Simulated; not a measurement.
## CH10O4Si3: molecular dynamics (part 1 of 4)

- system: CH10O4Si3
- method: RKS B3LYP-D4/STO-3G

One setting was made poor on purpose. It belongs to a series of runs on one base structure; here: dynamics from the last frame of an earlier run. Figures and captions count atoms from 1; the log counts them from 0 in places.

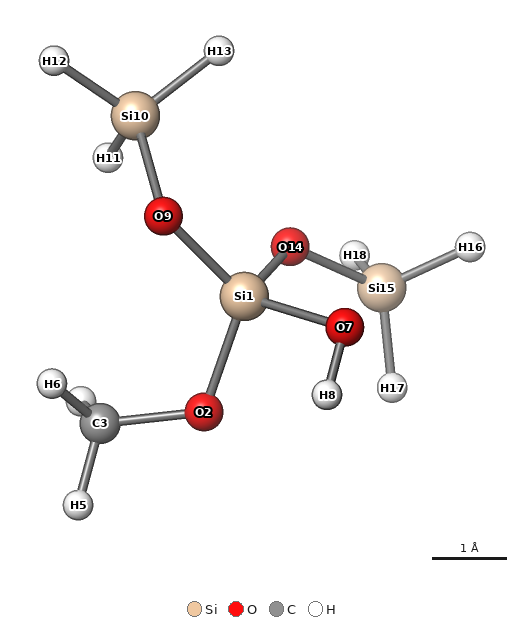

Fig. 1: The input geometry (ball-and-stick view, seen at a tilt; atoms are numbered from 1 in the order of the input). Bond lengths as drawn: C–H 1.11 to 1.16 Å, C–O 1.45 Å, H–O 1.01 Å, H–Si 1.36 to 1.46 Å and O–Si 1.64 to 1.71 Å.

Input file
```yaml
crystal:
  periodic: [false, false, false]
  atoms:
    - { symbol: Si, position_ang: [-0.373784, -0.185394, 0.276967] }
    - { symbol: O, position_ang: [-0.204404, -0.351276, 1.952334] }
    - { symbol: C, position_ang: [-0.983972, 0.549611, 2.776281] }
    - { symbol: H, position_ang: [-2.05124, 0.23144, 2.832678] }
    - { symbol: H, position_ang: [-0.565989, 0.552807, 3.858449] }
    - { symbol: H, position_ang: [-0.939437, 1.612, 2.460328] }
    - { symbol: O, position_ang: [1.156851, -0.815706, -0.1547] }
    - { symbol: H, position_ang: [1.700624, -0.674986, 0.689404] }
    - { symbol: O, position_ang: [-0.871778, 1.284124, -0.290721] }
    - { symbol: Si, position_ang: [-2.353854, 1.402699, -1.129136] }
    - { symbol: H, position_ang: [-3.308697, 0.795821, -0.21167] }
    - { symbol: H, position_ang: [-2.729874, 2.773933, -1.390309] }
    - { symbol: H, position_ang: [-2.350527, 0.654493, -2.37645] }
    - { symbol: O, position_ang: [-1.443133, -1.265666, -0.332222] }
    - { symbol: Si, position_ang: [-1.419146, -2.936893, -0.218098] }
    - { symbol: H, position_ang: [-0.851108, -3.532488, -1.305714] }
    - { symbol: H, position_ang: [-0.848936, -3.449786, 0.917325] }
    - { symbol: H, position_ang: [-2.756552, -3.253321, -0.192922] }
basis:
  gaussian: { orbitals: STO-3G }
hamiltonian:
  xc: b3lyp
  dispersion: d4
md:
  timestep: 3.0
  n_steps: 40
  ensemble: nvt_langevin
  temperature: 1000.0
  initial_velocities: maxwell_boltzmann
  seed: 83130
  friction: 0.02
```

Hardware: 1 thread of Intel Xeon (Emerald Rapids), 192 GiB of memory available, shared host.

Launched with:
```bash
dft run input.yaml --threads 1 --pin off --max-ram 2048MiB --backend cpu --events-out ev --progress --plain --runs-dir out
```

What the program printed
```
Engine: dft, x86_64-unknown-linux-gnu
Functional definition: B3LYP
  parameter a0 = 0.2
  parameter ax = 0.72
  parameter ac = 0.81
  exchange = (1 - a0 - ax)*slater_x + ax*b88_x + a0*exact_x
  correlation = (1 - ac)*vwn_rpa_c + ac*lyp_c
878 factors; integrals over basis functions are off by at most 1.6e-5 eV
mean field evaluation 1: about -32616.3840 eV, gradient 4.4e1 eV
mean field evaluation 2: about -32616.8978 eV, gradient 4.4e1 eV
mean field evaluation 4: about -32622.8113 eV, gradient 1.8e0 eV
mean field evaluation 8: about -32622.7753 eV, gradient 6.6e-2 eV
mean field -32622.77530019 eV, -1198.8648797708 hartree, gradient 5.1e-5 eV, S^2 0.000000; 0 other end points of the search recorded, 0 dependent functions left out
the calculation of the forces begins
reference -32622.77555795 eV, -1198.8648892433 hartree; 45, 45 occupied and 17, 17 virtual orbitals, 878 factors
md step     0: t =     0.00 fs  T =   944.4 K  F+E_penalty+E_count = -32623.59487222 eV  E_kin = 2.197420 eV  (24 SCF iters)
these checks for a lower state are left out or cut short: starts, cluster_reference, orbital_swaps, neighbouring_geometries, increment
878 factors; integrals over basis functions are off by at most 1.6e-5 eV
mean field evaluation 16: about -32621.9965 eV, gradient 8.0e0 eV
mean field -32622.26074906 eV, -1198.8459703655 hartree, gradient 1.9e-5 eV, S^2 0.000000; 0 other end points of the search recorded, 0 dependent functions left out
[... from here on the field's lines of each further geometry are left out, up to the last ...]
md step     1: t =     3.00 fs  T =   868.3 K  F+E_penalty+E_count = -32623.08068270 eV  E_kin = 2.020293 eV  (25 SCF iters, 11 dispersion substeps)
md step     2: t =     6.00 fs  T =   637.1 K  F+E_penalty+E_count = -32621.96215922 eV  E_kin = 1.482387 eV  (26 SCF iters, 11 dispersion substeps)
md step     3: t =     9.00 fs  T =   803.1 K  F+E_penalty+E_count = -32622.44562168 eV  E_kin = 1.868538 eV  (27 SCF iters, 11 dispersion substeps)
md step     4: t =    12.00 fs  T =  2305.9 K  F+E_penalty+E_count = -32619.62309860 eV  E_kin = 5.365081 eV  (26 SCF iters, 11 dispersion substeps)
md step     5: t =    15.00 fs  T =  8044.3 K  F+E_penalty+E_count = -32615.96371298 eV  E_kin = 18.716510 eV  (37 SCF iters, 21 dispersion substeps)
md step     6: t =    18.00 fs  T =  7212.4 K  F+E_penalty+E_count = -32611.17131153 eV  E_kin = 16.780831 eV  (38 SCF iters, 49 dispersion substeps)
md step     7: t =    21.00 fs  T =  9387.0 K  F+E_penalty+E_count = -32606.39607925 eV  E_kin = 21.840648 eV  (52 SCF iters, 49 dispersion substeps)
md step     8: t =    24.00 fs  T =  8047.3 K  F+E_penalty+E_count = -32607.26648948 eV  E_kin = 18.723412 eV  (64 SCF iters, 47 dispersion substeps)
md step     9: t =    27.00 fs  T = 16206.6 K  F+E_penalty+E_count = -32600.03837947 eV  E_kin = 37.707556 eV  (85 SCF iters, 47 dispersion substeps)
md step    10: t =    30.00 fs  T = 44926.6 K  F+E_penalty+E_count = -32599.02285972 eV  E_kin = 104.529867 eV  (415 SCF iters, 49 dispersion substeps)
md step    11: t =    33.00 fs  T = 40503.7 K  F+E_penalty+E_count = -32599.83987734 eV  E_kin = 94.239237 eV  (117 SCF iters, 101 dispersion substeps)
md step    12: t =    36.00 fs  T = 35596.7 K  F+E_penalty+E_count = -32599.36753437 eV  E_kin = 82.822132 eV  (121 SCF iters, 101 dispersion substeps)
md step    13: t =    39.00 fs  T = 30978.8 K  F+E_penalty+E_count = -32597.59552509 eV  E_kin = 72.077823 eV  (120 SCF iters, 101 dispersion substeps)
md step    14: t =    42.00 fs  T = 28019.0 K  F+E_penalty+E_count = -32596.77524447 eV  E_kin = 65.191220 eV  (132 SCF iters, 101 dispersion substeps)
md step    15: t =    45.00 fs  T = 25699.0 K  F+E_penalty+E_count = -32596.82885714 eV  E_kin = 59.793409 eV  (122 SCF iters, 101 dispersion substeps)
md step    16: t =    48.00 fs  T = 22698.4 K  F+E_penalty+E_count = -32598.52180593 eV  E_kin = 52.811834 eV  (121 SCF iters, 101 dispersion substeps)
md step    17: t =    51.00 fs  T = 20916.4 K  F+E_penalty+E_count = -32598.40391006 eV  E_kin = 48.665833 eV  (171 SCF iters, 101 dispersion substeps)
md step    18: t =    54.00 fs  T = 20114.8 K  F+E_penalty+E_count = -32597.72303781 eV  E_kin = 46.800803 eV  (152 SCF iters, 101 dispersion substeps)
md step    19: t =    57.00 fs  T = 17862.3 K  F+E_penalty+E_count = -32597.02815637 eV  E_kin = 41.559828 eV  (52 SCF iters, 101 dispersion substeps)
md step    20: t =    60.00 fs  T = 15199.4 K  F+E_penalty+E_count = -32596.17866995 eV  E_kin = 35.364047 eV  (52 SCF iters, 101 dispersion substeps)
md step    21: t =    63.00 fs  T = 12904.7 K  F+E_penalty+E_count = -32595.61929581 eV  E_kin = 30.025128 eV  (55 SCF iters, 101 dispersion substeps)
md step    22: t =    66.00 fs  T = 11290.2 K  F+E_penalty+E_count = -32594.70175358 eV  E_kin = 26.268642 eV  (63 SCF iters, 101 dispersion substeps)
md step    23: t =    69.00 fs  T = 10528.9 K  F+E_penalty+E_count = -32594.89705300 eV  E_kin = 24.497371 eV  (61 SCF iters, 101 dispersion substeps)
md step    24: t =    72.00 fs  T =  9913.8 K  F+E_penalty+E_count = -32595.84960784 eV  E_kin = 23.066318 eV  (55 SCF iters, 101 dispersion substeps)
md step    25: t =    75.00 fs  T =  8556.2 K  F+E_penalty+E_count = -32595.39617477 eV  E_kin = 19.907534 eV  (68 SCF iters, 101 dispersion substeps)
md step    26: t =    78.00 fs  T =  7622.5 K  F+E_penalty+E_count = -32595.84992615 eV  E_kin = 17.735200 eV  (65 SCF iters, 101 dispersion substeps)
md step    27: t =    81.00 fs  T =  6607.3 K  F+E_penalty+E_count = -32595.87702693 eV  E_kin = 15.373038 eV  (75 SCF iters, 101 dispersion substeps)
md step    28: t =    84.00 fs  T =  5897.9 K  F+E_penalty+E_count = -32596.34940991 eV  E_kin = 13.722412 eV  (69 SCF iters, 101 dispersion substeps)
md step    29: t =    87.00 fs  T =  5640.1 K  F+E_penalty+E_count = -32596.88529882 eV  E_kin = 13.122817 eV  (57 SCF iters, 101 dispersion substeps)
md step    30: t =    90.00 fs  T =  5191.5 K  F+E_penalty+E_count = -32596.43094908 eV  E_kin = 12.078913 eV  (48 SCF iters, 101 dispersion substeps)
md step    31: t =    93.00 fs  T =  4862.7 K  F+E_penalty+E_count = -32596.07543121 eV  E_kin = 11.313997 eV  (64 SCF iters, 101 dispersion substeps)
md step    32: t =    96.00 fs  T =  4721.4 K  F+E_penalty+E_count = -32596.76683018 eV  E_kin = 10.985255 eV  (78 SCF iters, 101 dispersion substeps)
md step    33: t =    99.00 fs  T =  4844.7 K  F+E_penalty+E_count = -32597.16963307 eV  E_kin = 11.272114 eV  (88 SCF iters, 93 dispersion substeps)
md step    34: t =   102.00 fs  T =  4544.7 K  F+E_penalty+E_count = -32597.23014069 eV  E_kin = 10.574116 eV  (65 SCF iters, 93 dispersion substeps)
md step    35: t =   105.00 fs  T =  4002.6 K  F+E_penalty+E_count = -32597.06943923 eV  E_kin = 9.312722 eV  (64 SCF iters, 93 dispersion substeps)
md step    36: t =   108.00 fs  T =  3190.8 K  F+E_penalty+E_count = -32596.40042046 eV  E_kin = 7.423858 eV  (63 SCF iters, 93 dispersion substeps)
md step    37: t =   111.00 fs  T =  2924.9 K  F+E_penalty+E_count = -32596.73064621 eV  E_kin = 6.805191 eV  (52 SCF iters, 93 dispersion substeps)
md step    38: t =   114.00 fs  T =  2854.2 K  F+E_penalty+E_count = -32596.79056663 eV  E_kin = 6.640770 eV  (170 SCF iters, 93 dispersion substeps)
md step    39: t =   117.00 fs  T =  2720.0 K  F+E_penalty+E_count = -32597.02741197 eV  E_kin = 6.328543 eV  (71 SCF iters, 93 dispersion substeps)
the calculation of the forces begins
reference -32596.25723838 eV, -1197.8903589737 hartree; 45, 45 occupied and 17, 17 virtual orbitals, 841 factors
841 factors; integrals over basis functions are off by at most 2.7e-5 eV
mean field evaluation 672: about -32566.1990 eV, gradient 2.2e0 eV
mean field evaluation 704: about -32564.9314 eV, gradient 1.2e1 eV
mean field evaluation 736: about -32596.1558 eV, gradient 1.0e0 eV
mean field evaluation 768: about -32596.1766 eV, gradient 1.5e-1 eV
mean field evaluation 800: about -32595.9137 eV, gradient 7.5e0 eV
mean field -32596.25675146 eV, -1197.8903410799 hartree, gradient 2.9e-6 eV, S^2 0.000000; 8 other end points of the search recorded, 0 dependent functions left out
the calculation of the forces begins
reference -32596.25723838 eV, -1197.8903589737 hartree; 45, 45 occupied and 17, 17 virtual orbitals, 841 factors
md step    40: t =   120.00 fs  T =  2585.2 K  F+E_penalty+E_count = -32596.90912581 eV  E_kin = 6.014848 eV  (635 SCF iters, 93 dispersion substeps)
```

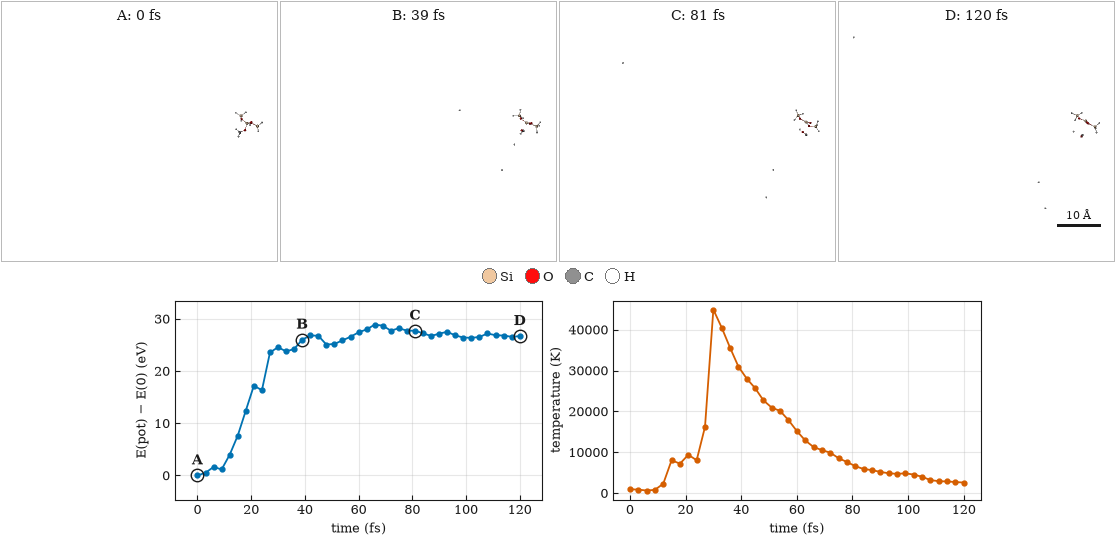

Fig. 2: Frames of the molecular dynamics (ball-and-stick, seen at a tilt) above the curves, on which the letters mark them. The trajectory kept here has 41 frames over 120 fs. The temperature starts at 944 K, ranges from 637 to 44927 K and averages 6505 K over the second half. The potential energy ends 26.686 eV above its first value. After an unweighted best fit of the last frame on the first, the root-mean-square displacement is 14.68 Å, and H6 has moved furthest (53.38 Å).

```
Total energy: -32596.90961273 eV, -1197.9143332889 hartree
Atom 0 at    -0.073487    -0.416351    -0.883461 Å, force     0.512832     0.351307     0.836769 eV/Å
Atom 1 at    -0.479206    -1.559316     2.750493 Å, force    -4.477574    -0.800791     1.912080 eV/Å
Atom 2 at     0.564996    -1.375244     2.306082 Å, force     4.415479     0.815968    -1.995552 eV/Å
Atom 3 at    -8.452819    -0.803128     3.223890 Å, force     0.000669     0.000391    -0.000375 eV/Å
Atom 4 at     9.122858    -1.334135    20.902693 Å, force     0.009228     0.008002    -0.006680 eV/Å
Atom 5 at   -24.193759    52.537152    11.559460 Å, force     0.000133    -0.000426    -0.000069 eV/Å
Atom 6 at     1.539421    -0.629246    -0.828728 Å, force    -2.521246     0.341015    -0.192762 eV/Å
Atom 7 at    15.840784     4.483682    16.055046 Å, force    -0.009246    -0.007998     0.006651 eV/Å
Atom 8 at    -0.898070     1.059688    -0.567069 Å, force     1.905543    -1.205040    -0.554876 eV/Å
Atom 9 at    -2.493672     1.518468    -0.796442 Å, force    -0.042675     0.925367     1.160271 eV/Å
Atom 10 at    -3.236738     0.824686    -1.838914 Å, force     0.271116     0.528014    -0.358014 eV/Å
Atom 11 at    -3.228941     1.266061     0.398364 Å, force    -0.385505    -0.555128     0.530124 eV/Å
Atom 12 at    -2.390460     3.006682    -0.662941 Å, force    -0.277298    -0.960871    -1.117610 eV/Å
Atom 13 at    -1.376312    -1.487535    -0.585906 Å, force     0.411857    -1.671082    -0.064666 eV/Å
Atom 14 at    -1.292415    -3.261596    -0.781853 Å, force     0.265816    -0.362789     1.641049 eV/Å
Atom 15 at    -0.603024    -3.506898    -2.079855 Å, force    -1.142949    -0.038932     0.415035 eV/Å
Atom 16 at    -0.403082    -4.102952     0.165842 Å, force    -0.936147     1.615025    -0.881549 eV/Å
Atom 17 at    -2.708859    -3.812564    -0.381462 Å, force     1.999967     1.017967    -1.329826 eV/Å
Dipole moment:    -0.266851    -0.759499    -0.620469 e Å
```

Trajectory as extended XYZ (Å, eV, eV/Å), 41 frames, from step=0 to step=40
```
18
Properties=species:S:1:pos:R:3:forces:R:3 step=0 time_fs=0.0 energy=-32623.59487 temperature=944.4
Si   -0.3738   -0.1854    0.2770    0.7868  -1.1433  -0.1358
O    -0.2044   -0.3513    1.9523    0.1957   0.3709   0.5379
C    -0.9840    0.5496    2.7763    0.4414   0.0440   1.7209
H    -2.0512    0.2314    2.8327   -0.0281   0.2035   0.0702
H    -0.5660    0.5528    3.8584   -0.5737  -0.2959  -1.5787
H    -0.9394    1.6120    2.4603   -0.1665   0.1259  -0.2558
O     1.1569   -0.8157   -0.1547   -0.2950   0.4863  -0.4862
H     1.7006   -0.6750    0.6894    0.2720   0.0217   0.3079
O    -0.8718    1.2841   -0.2907    0.2423   0.8757  -0.2752
Si   -2.3539    1.4027   -1.1291   -0.0876  -1.0930   0.6647
H    -3.3087    0.7958   -0.2117   -0.3221   0.2537  -0.3846
H    -2.7299    2.7739   -1.3903    0.3137   0.0758   0.0967
H    -2.3505    0.6545   -2.3764    0.0081   0.1835   0.0518
O    -1.4431   -1.2657   -0.3322   -0.5589   0.0220  -0.3578
Si   -1.4191   -2.9369   -0.2181   -0.4443   2.4024   0.1094
H    -0.8511   -3.5325   -1.3057    1.1529  -1.0183  -2.0305
H    -0.8489   -3.4498    0.9173    1.1184  -0.7363   1.9439
H    -2.7566   -3.2533   -0.1929   -2.0552  -0.7785   0.0012
18
Properties=species:S:1:pos:R:3:forces:R:3 step=1 time_fs=3.0 energy=-32623.08068 temperature=868.3
Si   -0.3730   -0.2009    0.2841   -0.1228  -0.8850  -1.0661
O    -0.1763   -0.3352    1.9336    0.9295   0.3619   1.5104
C    -0.9505    0.5329    2.8038   -3.1744   1.7529  -6.4754
H    -2.0016    0.1625    2.7265   -0.1011   0.2601   0.7806
H    -0.6521    0.5595    3.7701    1.7889  -0.3190   4.5102
H    -1.0326    1.6441    2.4278    0.4809  -1.7817   0.6464
O     1.1442   -0.8113   -0.1670   -0.7528   0.0732  -1.3253
H     1.7091   -0.5664    0.6118    1.0336   0.2337   1.1142
O    -0.8800    1.2698   -0.2947    0.0030   0.4659   0.1269
Si   -2.3818    1.4087   -1.0939    3.2399   0.4621  -2.0679
H    -3.3581    0.8186   -0.4009   -2.7930  -1.4144   1.8338
H    -2.6320    2.7844   -1.3175   -0.1467   0.8466   0.2788
H    -2.3159    0.8591   -2.4339   -0.0427  -0.2373   0.0928
O    -1.4683   -1.2815   -0.3388    0.3250   1.4366  -0.4436
Si   -1.3997   -2.9295   -0.2389   -0.5870  -1.1570  -0.1178
H    -0.8108   -3.6869   -1.4311   -0.5492   0.9230   1.3672
H    -0.9008   -3.3467    1.0569    0.6325  -0.2231  -0.2350
H    -2.8180   -3.1421   -0.0636   -0.1639  -0.7986  -0.5303
18
Properties=species:S:1:pos:R:3:forces:R:3 step=2 time_fs=6.0 energy=-32621.96216 temperature=637.1
Si   -0.3724   -0.2190    0.2911   -0.6001  -0.4181  -1.6937
O    -0.1450   -0.3095    1.9173    0.9767   0.2543   2.2994
C    -0.9439    0.5257    2.7875   -0.4891  -2.0759   3.6255
H    -1.9907    0.1360    2.6848   -0.0153  -0.1427   1.2165
H    -0.5770    0.5902    4.0613   -1.1311  -0.5813  -4.9212
H    -1.0759    1.5070    2.4214    0.5072   2.7616  -0.5664
O     1.1367   -0.8047   -0.1821    1.9857   0.7216   1.1480
H     1.7996   -0.4887    0.6074   -1.5437  -0.7374  -1.7145
O    -0.8864    1.2585   -0.2941   -0.1602   0.0296   0.4518
Si   -2.3988    1.4165   -1.0655   -0.7986  -0.1236  -0.3402
H    -3.6284    0.7224   -0.4396    1.6362   0.9524  -0.6375
H    -2.5691    2.8644   -1.2139   -0.2276  -0.3883   0.5969
H    -2.2607    1.0483   -2.4687   -0.1492  -0.4864   0.2588
O    -1.4991   -1.2832   -0.3469    0.8572   2.0217  -0.4913
Si   -1.3837   -2.9245   -0.2647   -2.5443  -2.2125   2.9320
H    -0.8100   -3.7326   -1.4362   -0.5302   1.0267   1.3558
H    -0.8987   -3.2709    1.1858    0.1050   0.0834  -2.3908
H    -2.9167   -3.1050    0.0194    2.1214  -0.6849  -1.1290
```

Cost: the B3LYP-D4/STO-3G dynamics run behind this (18 atoms in its input) needed 4.5 min on one thread of Intel Xeon Platinum 8559C (Emerald Rapids). The machine was shared, and the program was a development build.
